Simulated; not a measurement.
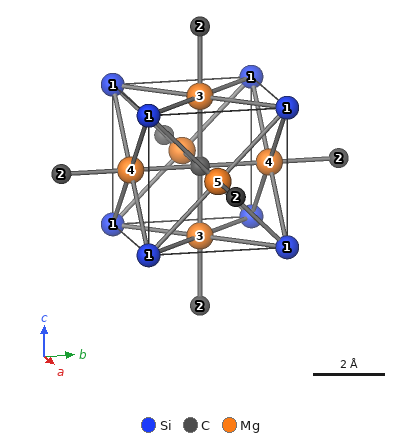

The input geometry (ball-and-stick view of the cell of the calculation, seen slightly off an axis; bonded neighbours outside the cell are drawn too; atoms are numbered from 1 in the order of the input).

# Geometry relaxation, with input and output: Mg$_{3}$SiC (part 1 of 2)

System: Mg$_{3}$SiC (5 atoms in the cell).
Method: DFT, PBEsol, PAW with the program's default frozen-core files, scalar-relativistic, no spin polarisation.

The structure was built on a prototype by a generator; it need not be a known phase. It belongs to a series of runs on one base structure; here: cell and atoms relaxed, PAW files. Figures and captions count atoms from 1; the log counts them from 0 in places.

Output
```
Engine: dft, x86_64-unknown-linux-gnu
Pseudopotentials: kind: paw
Pseudopotential: Si, paw, valence charge 4, recommended cutoff 420 eV (normal), Si.paw
Pseudopotential: C, paw, valence charge 4, recommended cutoff 420 eV (normal), C.paw
Pseudopotential: Mg, paw, valence charge 10, recommended cutoff 420 eV (normal), Mg.paw
Functional definition: PBEsol
  exchange = pbesol_x
  correlation = pbesol_c
Crystal: 5 atoms, lattice volume = 65.742 Å³
Basis set: ecut = 420 eV, 1309 PW (Γ), exchange–correlation on 54×54×54 points (8 copies of the dense FFT grid, shifted against one another)
Bands: 24, of which v1, the nominal top of the filled ones, is band 19 counted from 1 (18 counted from 0)
Symmetry: 48 space group operations
Space group: Pm-3m (ITA 221), of the structure as read, at distance tolerance 4.0e-5 Å
k-points: 35 of 512
Non-local potential: Si, projectors of the file, l = 0: 2, l = 1: 2, l = 2: 2
Non-local potential: C, projectors of the file, l = 0: 2, l = 1: 2, l = 2: 1
Non-local potential: Mg, projectors of the file, l = 0: 3, l = 1: 2, l = 2: 1
PAW form: soft (Blöchl's): semilocal exchange-correlation on the pseudo side does not see the compensation charge
PAW frozen core: Si, regenerated for the run's functional, and the local potential with it (the file was generated under x = pbe(κ = 0.804, μ = 0.2195149727645171), c = pbe(β = 0.06672455060314922))
PAW frozen core: C, regenerated for the run's functional, and the local potential with it (the file was generated under x = pbe(κ = 0.804, μ = 0.2195149727645171), c = pbe(β = 0.06672455060314922))
PAW frozen core: Mg, regenerated for the run's functional, and the local potential with it (the file was generated under x = pbe(κ = 0.804, μ = 0.2195149727645171), c = pbe(β = 0.06672455060314922))
PAW one-centre angular grid: Si, 110 points (default); XC on 64 Gauss nodes
PAW one-centre angular grid: C, 110 points (default); XC on 64 Gauss nodes
PAW one-centre angular grid: Mg, 110 points (default); XC on 64 Gauss nodes
Initial density: superposition of atomic densities (neutral atoms: chi_scale 0, normalization atom), corrected by the library's trained network
Initial wavefunctions: pseudopotential atomic-orbital guess
Functional: x = pbesol(κ = 0.804, μ = 0.12345679012345678), c = pbesol(β = 0.046)
SCF iter   1: F=—  HF=-6602.201877 eV  |F-HF|=—  |Δ(HF+E_count)|=         —  Δρ=6.74e-3  dr2=4.52e-2  ethr=1.77e-3  ⟨swp⟩=5.8  Hψ=3852  notcnv=0
preconditioner: auto → Kerker (q_TF=auto, 2.490 Å⁻¹)  [metal: Δε(μ)=0.064 eV  Ē_g=8.209 eV  σ=0.050 eV  W_gap=0.30  n_scr=18 (ndim 8)  ℏωp=17.1 eV  f_vac=0.000  D(μ)=3.04/eV (n_scr^D=26)]
SCF iter   2: F=—  HF=-6602.191000 eV  |F-HF|=—  |Δ(HF+E_count)|=   1.09e-2  Δρ=2.57e-3  dr2=5.75e-3  ethr=1.19e-4  ⟨swp⟩=2.0  Hψ=1258  notcnv=0
SCF iter   3: F=—  HF=-6602.189600 eV  |F-HF|=—  |Δ(HF+E_count)|=   1.40e-3  Δρ=1.17e-3  dr2=1.35e-3  ethr=1.51e-5  ⟨swp⟩=2.1  Hψ=1030  notcnv=0
SCF iter   4: F=—  HF=-6602.189255 eV  |F-HF|=—  |Δ(HF+E_count)|=   3.44e-4  Δρ=1.96e-4  dr2=2.80e-5  ethr=3.54e-6  ⟨swp⟩=2.0  Hψ=1054  notcnv=0
SCF iter   5: F=—  HF=-6602.189279 eV  |F-HF|=—  |Δ(HF+E_count)|=   2.43e-5  Δρ=5.53e-5  dr2=1.76e-6  ethr=7.36e-8  ⟨swp⟩=2.7  Hψ=1494  notcnv=0
SCF iter   6: F=-6602.189279 eV  HF=-6602.189279 eV  |F-HF|=2.72e-8  |Δ(HF+E_count)|=   2.92e-7  Δρ=1.21e-5  dr2=9.39e-8  ethr=2.63e-10  ⟨swp⟩=3.0  Hψ=3705  notcnv=0
SCF 1 converged in 6 iterations: F = -6602.189279 eV  dr2 = 9.39e-8
  greatest PAW one-centre occupation: 1.000 electrons in one spin orbital (limit 2), on the Mg atom at site 4 (counted from 0), in its partial waves of l = 0
relax step   1: F+E_penalty+E_count = -6602.18927903 eV  Δ(F+E_penalty+E_count) = +0.000e0 eV  max|allowed force component| = 3.443e-29 eV/Å  Δτ_max = 0.0000 Å  P = +23.779 GPa  Ω = 65.742 Å³  (6 SCF iters, dr2 threshold 1.00e-7 eV, accepted)
Crystal: 5 atoms, lattice volume = 74.410 Å³
Basis set: ecut = 420 eV, 1419 PW (Γ), exchange–correlation on 54×54×54 points (8 copies of the dense FFT grid, shifted against one another)
Initial density: handed on by an earlier stage of this run
Initial wavefunctions: those handed on with the density
iter 1 solved again at ethr=2.35e-3 eV; its pass at ethr=3.10e-3 eV (dr2=8.92e-1 eV) is discarded
SCF iter   1: F=—  HF=-6603.148795 eV  |F-HF|=—  |Δ(HF+E_count)|=         —  Δρ=2.32e-2  dr2=8.94e-1  ethr=2.35e-3  ⟨swp⟩=1.0  Hψ=4499  notcnv=0
preconditioner: auto → Kerker (q_TF=auto, 2.439 Å⁻¹)  [metal: Δε(μ)=0.021 eV  Ē_g=7.614 eV  σ=0.050 eV  W_gap=0.10  n_scr=18 (ndim 8)  ℏωp=16.1 eV  f_vac=0.000  D(μ)=3.63/eV (n_scr^D=26)]
SCF iter   2: F=—  HF=-6602.997159 eV  |F-HF|=—  |Δ(HF+E_count)|=   1.52e-1  Δρ=3.22e-3  dr2=1.45e-2  ethr=2.35e-3  ⟨swp⟩=2.0  Hψ=1215  notcnv=0
SCF iter   3: F=—  HF=-6602.994540 eV  |F-HF|=—  |Δ(HF+E_count)|=   2.62e-3  Δρ=2.10e-3  dr2=3.41e-3  ethr=3.83e-5  ⟨swp⟩=1.3  Hψ=1065  notcnv=0
SCF iter   4: F=—  HF=-6602.993597 eV  |F-HF|=—  |Δ(HF+E_count)|=   9.43e-4  Δρ=3.65e-4  dr2=1.92e-4  ethr=8.97e-6  ⟨swp⟩=2.0  Hψ=875  notcnv=0
SCF iter   5: F=—  HF=-6602.993519 eV  |F-HF|=—  |Δ(HF+E_count)|=   7.79e-5  Δρ=8.61e-5  dr2=6.26e-6  ethr=5.05e-7  ⟨swp⟩=2.0  Hψ=942  notcnv=0
SCF iter   6: F=—  HF=-6602.993518 eV  |F-HF|=—  |Δ(HF+E_count)|=   8.12e-7  Δρ=3.08e-5  dr2=1.08e-6  ethr=1.32e-9  ⟨swp⟩=4.9  Hψ=3064  notcnv=0
SCF iter   7: F=-6602.993518 eV  HF=-6602.993518 eV  |F-HF|=9.20e-8  |Δ(HF+E_count)|=   1.25e-7  Δρ=8.41e-6  dr2=1.12e-7  ethr=1.32e-9  ⟨swp⟩=4.0  Hψ=2567  notcnv=0
SCF 2 converged in 7 iterations: F = -6602.993518 eV  dr2 = 1.12e-7
relax step   2: F+E_penalty+E_count = -6602.99351783 eV  Δ(F+E_penalty+E_count) = -8.042e-1 eV  max|allowed force component| = 8.349e-29 eV/Å  Δτ_max = 0.0000 Å  P = +7.579 GPa  Ω = 74.410 Å³  energy of the carried Pulay correction = -4.495e-3 eV  (7 SCF iters, dr2 threshold 5.00e-7 eV, accepted)
Crystal: 5 atoms, lattice volume = 79.293 Å³
Basis set: ecut = 420 eV, 1551 PW (Γ), exchange–correlation on 54×54×54 points (8 copies of the dense FFT grid, shifted against one another)
iter 1 solved again at ethr=5.11e-4 eV; its pass at ethr=3.10e-3 eV (dr2=1.94e-1 eV) is discarded
SCF iter   1: F=—  HF=-6603.159995 eV  |F-HF|=—  |Δ(HF+E_count)|=         —  Δρ=1.04e-2  dr2=1.95e-1  ethr=5.11e-4  ⟨swp⟩=1.0  Hψ=4383  notcnv=0
preconditioner: auto → Kerker (q_TF=auto, 2.414 Å⁻¹)  [metal: Δε(μ)=0.022 eV  Ē_g=7.418 eV  σ=0.050 eV  W_gap=0.11  n_scr=18 (ndim 8)  ℏωp=15.6 eV  f_vac=0.000  D(μ)=3.48/eV (n_scr^D=26)]
SCF iter   2: F=—  HF=-6603.127469 eV  |F-HF|=—  |Δ(HF+E_count)|=   3.25e-2  Δρ=1.46e-3  dr2=3.02e-3  ethr=5.11e-4  ⟨swp⟩=2.0  Hψ=1218  notcnv=0
SCF iter   3: F=—  HF=-6603.126947 eV  |F-HF|=—  |Δ(HF+E_count)|=   5.22e-4  Δρ=9.74e-4  dr2=9.04e-4  ethr=7.96e-6  ⟨swp⟩=1.2  Hψ=915  notcnv=0
SCF iter   4: F=—  HF=-6603.126699 eV  |F-HF|=—  |Δ(HF+E_count)|=   2.49e-4  Δρ=1.69e-4  dr2=4.24e-5  ethr=2.38e-6  ⟨swp⟩=2.0  Hψ=895  notcnv=0
SCF iter   5: F=—  HF=-6603.126616 eV  |F-HF|=—  |Δ(HF+E_count)|=   8.29e-5  Δρ=4.38e-5  dr2=1.53e-6  ethr=1.12e-7  ⟨swp⟩=2.1  Hψ=1000  notcnv=0
SCF iter   6: F=-6603.126615 eV  HF=-6603.126615 eV  |F-HF|=1.38e-7  |Δ(HF+E_count)|=   2.69e-7  Δρ=1.45e-5  dr2=2.60e-7  ethr=1.32e-9  ⟨swp⟩=4.0  Hψ=2991  notcnv=0
SCF 3 converged in 6 iterations: F = -6603.126615 eV  dr2 = 2.60e-7
relax step   3: F+E_penalty+E_count = -6603.12661528 eV  Δ(F+E_penalty+E_count) = -1.331e-1 eV  max|allowed force component| = 7.398e-30 eV/Å  Δτ_max = 0.0000 Å  P = +1.593 GPa  Ω = 79.293 Å³  energy of the carried Pulay correction = -6.792e-3 eV  (6 SCF iters, dr2 threshold 5.00e-7 eV, accepted)
Crystal: 5 atoms, lattice volume = 80.702 Å³
Basis set: ecut = 420 eV, 1575 PW (Γ), exchange–correlation on 54×54×54 points (8 copies of the dense FFT grid, shifted against one another)
iter 1 solved again at ethr=3.52e-5 eV; its pass at ethr=3.10e-3 eV (dr2=1.34e-2 eV) is discarded
SCF iter   1: F=—  HF=-6603.135980 eV  |F-HF|=—  |Δ(HF+E_count)|=         —  Δρ=2.68e-3  dr2=1.33e-2  ethr=3.52e-5  ⟨swp⟩=1.3  Hψ=4067  notcnv=0
preconditioner: auto → Kerker (q_TF=auto, 2.406 Å⁻¹)  [metal: Δε(μ)=0.036 eV  Ē_g=7.395 eV  σ=0.050 eV  W_gap=0.17  n_scr=18 (ndim 8)  ℏωp=15.5 eV  f_vac=0.000  D(μ)=3.53/eV (n_scr^D=26)]
SCF iter   2: F=—  HF=-6603.133760 eV  |F-HF|=—  |Δ(HF+E_count)|=   2.22e-3  Δρ=3.84e-4  dr2=2.07e-4  ethr=3.50e-5  ⟨swp⟩=2.0  Hψ=1038  notcnv=0
SCF iter   3: F=—  HF=-6603.133644 eV  |F-HF|=—  |Δ(HF+E_count)|=   1.16e-4  Δρ=2.58e-4  dr2=6.98e-5  ethr=5.45e-7  ⟨swp⟩=1.4  Hψ=870  notcnv=0
SCF iter   4: F=—  HF=-6603.133625 eV  |F-HF|=—  |Δ(HF+E_count)|=   1.90e-5  Δρ=4.04e-5  dr2=2.14e-6  ethr=1.84e-7  ⟨swp⟩=2.0  Hψ=963  notcnv=0
SCF iter   5: F=-6603.133625 eV  HF=-6603.133625 eV  |F-HF|=3.66e-8  |Δ(HF+E_count)|=   2.95e-7  Δρ=9.93e-6  dr2=7.26e-8  ethr=1.32e-9  ⟨swp⟩=4.2  Hψ=2635  notcnv=0
SCF 4 converged in 5 iterations: F = -6603.133625 eV  dr2 = 7.26e-8
relax step   4: F+E_penalty+E_count = -6603.13362454 eV  Δ(F+E_penalty+E_count) = -7.009e-3 eV  max|allowed force component| = 4.497e-30 eV/Å  Δτ_max = 0.0000 Å  P = +0.163 GPa  Ω = 80.702 Å³  energy of the carried Pulay correction = -7.427e-3 eV  (5 SCF iters, dr2 threshold 5.00e-7 eV, accepted)
Crystal: 5 atoms, lattice volume = 80.866 Å³
iter 1 solved again at ethr=4.49e-7 eV; its pass at ethr=3.10e-3 eV (dr2=1.71e-4 eV) is discarded
SCF iter   1: F=—  HF=-6603.133749 eV  |F-HF|=—  |Δ(HF+E_count)|=         —  Δρ=3.02e-4  dr2=1.67e-4  ethr=4.49e-7  ⟨swp⟩=2.0  Hψ=3842  notcnv=0
preconditioner: auto → Kerker (q_TF=auto, 2.406 Å⁻¹)  [metal: Δε(μ)=0.030 eV  Ē_g=7.400 eV  σ=0.050 eV  W_gap=0.15  n_scr=18 (ndim 8)  ℏωp=15.5 eV  f_vac=0.000  D(μ)=3.56/eV (n_scr^D=26)]
SCF iter   2: F=—  HF=-6603.133722 eV  |F-HF|=—  |Δ(HF+E_count)|=   2.64e-5  Δρ=4.15e-5  dr2=2.58e-6  ethr=4.39e-7  ⟨swp⟩=2.0  Hψ=1033  notcnv=0
SCF iter   3: F=—  HF=-6603.133637 eV  |F-HF|=—  |Δ(HF+E_count)|=   8.48e-5  Δρ=3.08e-5  dr2=1.14e-6  ethr=1.75e-10  ⟨swp⟩=5.0  Hψ=3246  notcnv=0
SCF iter   4: F=-6603.133637 eV  HF=-6603.133637 eV  |F-HF|=1.20e-8  |Δ(HF+E_count)|=   3.07e-7  Δρ=7.23e-6  dr2=2.92e-8  ethr=1.75e-10  ⟨swp⟩=3.1  Hψ=3372  notcnv=0
SCF 5 converged in 4 iterations: F = -6603.133637 eV  dr2 = 2.92e-8
relax step   5: F+E_penalty+E_count = -6603.13363702 eV  Δ(F+E_penalty+E_count) = -1.248e-5 eV  max|allowed force component| = 1.812e-29 eV/Å  Δτ_max = 0.0000 Å  P = +0.004 GPa  Ω = 80.866 Å³  energy of the carried Pulay correction = -7.500e-3 eV  (4 SCF iters, dr2 threshold 6.66e-8 eV, accepted)
Basis set: ecut = 420 eV, 1575 PW (Γ), exchange–correlation on 60×60×60 points (8 copies of the dense FFT grid, shifted against one another)
Initial wavefunctions: pseudopotential atomic-orbital guess (no wavefunctions were taken with the density)
iter 1 solved again at ethr=4.12e-7 eV; its pass at ethr=3.10e-3 eV (dr2=1.57e-4 eV) is discarded
SCF iter   1: F=—  HF=-6603.153168 eV  |F-HF|=—  |Δ(HF+E_count)|=         —  Δρ=6.95e-4  dr2=1.15e-4  ethr=4.12e-7  ⟨swp⟩=2.3  Hψ=5714  notcnv=0
preconditioner: auto → Kerker (q_TF=auto, 2.406 Å⁻¹)  [metal: Δε(μ)=0.026 eV  Ē_g=7.402 eV  σ=0.050 eV  W_gap=0.13  n_scr=18 (ndim 8)  ℏωp=15.5 eV  f_vac=0.000  D(μ)=3.57/eV (n_scr^D=26)]
SCF iter   2: F=—  HF=-6603.153217 eV  |F-HF|=—  |Δ(HF+E_count)|=   4.92e-5  Δρ=3.41e-4  dr2=1.42e-5  ethr=3.03e-7  ⟨swp⟩=2.0  Hψ=1069  notcnv=0
SCF iter   3: F=—  HF=-6603.153149 eV  |F-HF|=—  |Δ(HF+E_count)|=   6.76e-5  Δρ=1.35e-4  dr2=2.22e-6  ethr=3.73e-8  ⟨swp⟩=2.0  Hψ=976  notcnv=0
SCF iter   4: F=—  HF=-6603.153153 eV  |F-HF|=—  |Δ(HF+E_count)|=   3.08e-6  Δρ=3.12e-6  dr2=3.40e-9  ethr=5.84e-9  ⟨swp⟩=2.0  Hψ=1078  notcnv=0
SCF iter   5: F=—  HF=-6603.153153 eV  |F-HF|=—  |Δ(HF+E_count)|=   2.20e-9  Δρ=5.60e-7  dr2=2.01e-10  ethr=8.95e-12  ⟨swp⟩=2.0  Hψ=1443  notcnv=0
SCF iter   6: F=-6603.153153 eV  HF=-6603.153153 eV  |F-HF|=3.55e-11  |Δ(HF+E_count)|=  2.82e-11  Δρ=2.08e-7  dr2=2.85e-11  ethr=1.00e-12  ⟨swp⟩=4.0  Hψ=2910  notcnv=0
SCF 6 converged in 6 iterations: F = -6603.153153 eV  dr2 = 2.85e-11
  greatest PAW one-centre occupation: 1.000 electrons in one spin orbital (limit 2), on the Mg atom at site 2 (counted from 0), in its partial waves of l = 0
relax step   6: F+E_penalty+E_count = -6603.15315256 eV  Δ(F+E_penalty+E_count) = -1.952e-2 eV  max|allowed force component| = 2.062e-29 eV/Å  Δτ_max = 0.0000 Å  P = +0.302 GPa  Ω = 80.866 Å³  stress off target by 3.02e-1 GPa  SCF on the basis re-selected at this cell (its energy is not comparable with the rows above)  (6 SCF iters)
basis re-selected at this cell: Δ(F+E_penalty+E_count) = -1.952e-2 eV, ΔP = +0.298 GPa vs the last step (what re-selecting the basis moved, of the pressure what is left beyond the Pulay correction that the steps carried, after the strain that the cell walked since its last selection, with what the two solves' SCF thresholds leave and, on support functions, any second-order correction that the steps lacked; it is no measure of the basis error at this ecutwfc). The dense FFT grid was sized anew with the basis: this SCF ran on 30×30×30 points, the steps before it on 27×27×27, so part of this shift can come from that change (see relax.cell in the input reference). This SCF's stress stands 3.02e-1 GPa from its target on what of the cell is left free (relax.cell.stress_tol is 5.00e-2 GPa) and its largest allowed force component is 2.06e-29 eV/Å (relax.f_tol is 5.00e-3 eV/Å): not within both, so this SCF does not close the relaxation
Crystal: 5 atoms, lattice volume = 81.178 Å³
iter 1 solved again at ethr=1.64e-6 eV; its pass at ethr=3.10e-3 eV (dr2=6.21e-4 eV) is discarded
```

Time and hardware: the run behind this (5 atoms in its input) took 13 s on 2 threads of Intel Xeon at 2.7 GHz, with a peak memory of 0.4 GiB. Command: `dft run input.yaml --threads 2 --pin off --max-ram 5120MiB --backend cpu --events-out ev --progress --plain --runs-dir out`. The host was shared, and the program was a development build.
